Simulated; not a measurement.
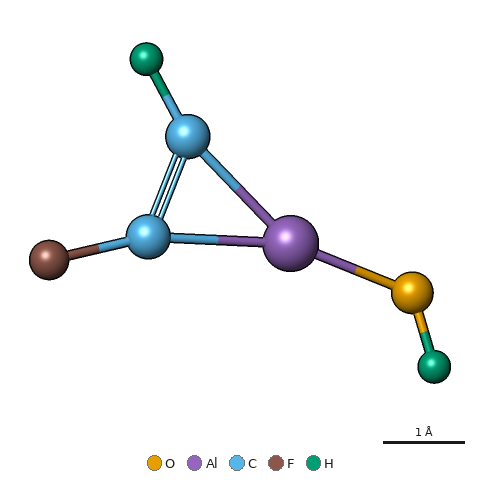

The picture shows the input geometry.

The calculation was set up as follows.

```yaml
crystal:
  periodic: [false, false, false]
  atoms:
    - {symbol: O, position_ang: [-1.648670, 0.256299, 1.673761]}
    - {symbol: Al, position_ang: [-0.473248, 0.024069, 0.499868]}
    - {symbol: C, position_ang: [0.784112, -0.939307, -0.465521]}
    - {symbol: C, position_ang: [0.696158, 0.351425, -0.894851]}
    - {symbol: F, position_ang: [1.398344, 0.907634, -1.878278]}
    - {symbol: H, position_ang: [-2.123908, 1.063468, 1.858500]}
    - {symbol: H, position_ang: [1.428512, -1.731588, -0.839081]}
basis:
  gaussian: {orbitals: def2-SVP}
hamiltonian: {xc: {name: r2SCAN}, dispersion: d3bj}
md: {timestep: 0.5 fs, n_steps: 50, ensemble: nve, temperature: 1000, initial_velocities: maxwell_boltzmann, seed: 946}
```

It was started with:

```sh
dft run in.yaml --threads 2 --pin off --events-out ev --progress --plain --max-ram 4352MiB
```

Output (its end):

```
mean field -13454.76240708 eV, -494.4533984947 hartree, gradient 1.1e-5 eV, S^2 0.000000; 1 other end points of the search recorded, 0 dependent functions left out
the calculation of the forces begins
reference -13454.76241735 eV, -494.4533988720 hartree; 22, 22 occupied and 62, 62 virtual orbitals, 916 factors
md step    50: t =    25.00 fs  T =   590.2 K  F+E_penalty+E_count = -13454.79290680 eV  E_kin = 0.381423 eV  conserved = -13454.41148406 eV  (29 SCF iters)
Total energy: -13454.79291707 eV, -494.4545197160 hartree
Atom 0 at    -1.567905     0.254847     1.825359 Å, force    -0.327778    -0.228403    -0.681305 eV/Å
Atom 1 at    -0.588526     0.069751     0.423879 Å, force     0.061164     0.211970     0.492245 eV/Å
Atom 2 at     0.756584    -0.880983    -0.431719 Å, force     1.796664    -2.753872     0.661172 eV/Å
Atom 3 at     0.715154     0.347805    -0.953412 Å, force    -0.986927     1.864181    -0.566550 eV/Å
Atom 4 at     1.506413     0.868452    -1.907941 Å, force    -0.107190    -0.134577     0.396637 eV/Å
Atom 5 at    -2.420593    -0.131647     2.098078 Å, force     0.722152     0.304436    -0.252625 eV/Å
Atom 6 at     1.593815    -1.649574    -0.596695 Å, force    -1.158084     0.736265    -0.049573 eV/Å
Dipole moment:    -0.584218    -0.196463     0.296148 e Å
```

The run converged.

Timing: the calculation behind this (7 atoms in its input) took 96 s (wall time) on 2 threads of Arm Neoverse V2. The host was shared, and the program was a development build.
